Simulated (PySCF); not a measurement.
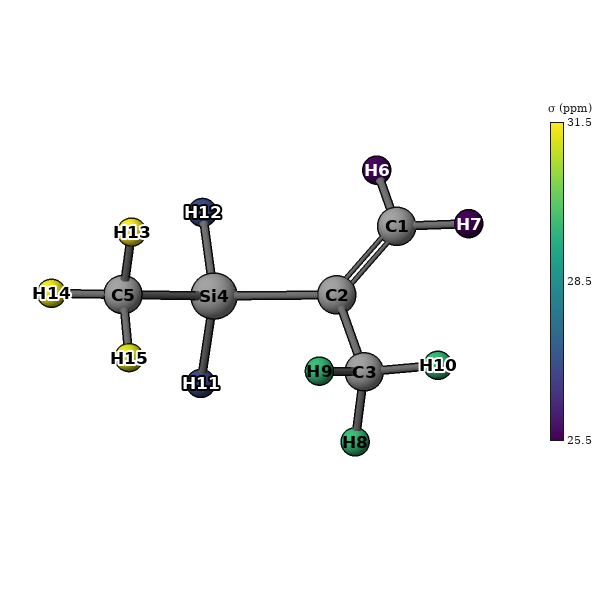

Atoms are coloured by their isotropic NMR shieldings (H only, the others grey). The computed structure is the end point of a PBE0-D3(BJ)/def2-SVP optimisation. No frequency run is at hand to confirm it as a minimum. Level of theory: GIAO PBE0/def2-TZVP NMR shielding, non-relativistic, gas phase (PySCF 2.14.0).

Which H atom is the most shielded (lowest chemical shift)?

Answer. H13 (31.43 ppm).

Which H atom is the least shielded (highest chemical shift)?

Answer. H7 (25.56 ppm).

How wide is the range of H shifts?

Answer. 5.87 ppm.

Give the isotropic NMR shieldings of the H atoms atom by atom.

```csv
atom,σ (ppm)
H6,25.63
H7,25.56
H8,29.57
H9,29.54
H10,29.53
H11,26.80
H12,26.94
H13,31.43
H14,31.32
H15,31.15
```

Timing: the PBE0/def2-TZVP NMR shielding run behind this (15 atoms in its input) took 25 s of wall time on one thread (processor not recorded).
